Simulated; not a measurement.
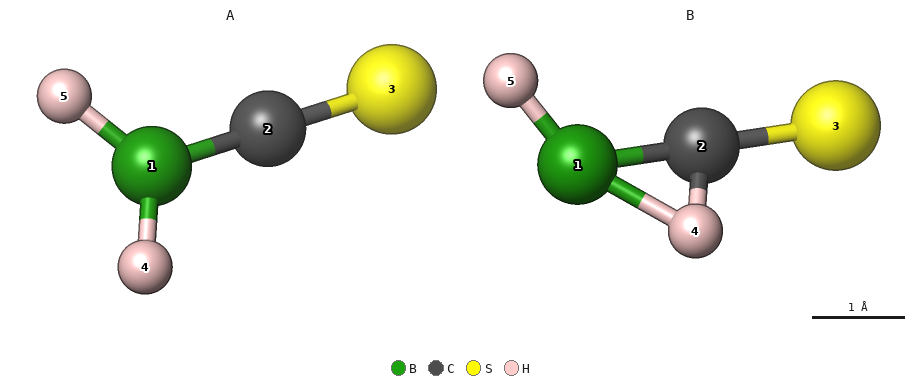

Two geometries of CH2BS (multiplicity 2), drawn at one scale. One is the start of a relaxation, the other its converged end. The picture is a ball-and-stick view, seen at a tilt.

All numbers below come from UKS PBE-D4/def2-SVP. (collinear spin; force threshold 0.02 eV/Å; at most 50 steps)

> Which one is relaxed?

Structure A is the relaxed one. The run was meant to prepare an end point of a later path (hydrogen shift) calculation, from a guessed geometry; whether the relaxed structure still is that end point isn't judged here. After 11 accepted moves (12 points after the start) the energy has fallen by 58.8 kcal/mol. Largest force component: 4.3 eV/Å at the start, 0.017 eV/Å at the end. The line search rejected the trial step at point 7 of the run, counted from 0. The largest move after the best rigid fit is that of H4, 1.15 Å. Largest moves by element: H 1.15 Å, S 0.52 Å, B 0.37 Å, C 0.37 Å. Near-neighbour distances that change, for instance: C2–H4 1.090 → 2.316 Å, B1–H4 1.475 → 1.218 Å, B1–H5 1.169 → 1.217 Å, B1–C2 1.440 → 1.467 Å. Bonds break: C2–H4 (1.09 → 2.32 Å). Among the angles between lasting bonds that change: C2–B1–H4 43.9° → 119.0°, H4–B1–H5 156.7° → 121.5°. The run took roughly 26 core-seconds on a shared host.
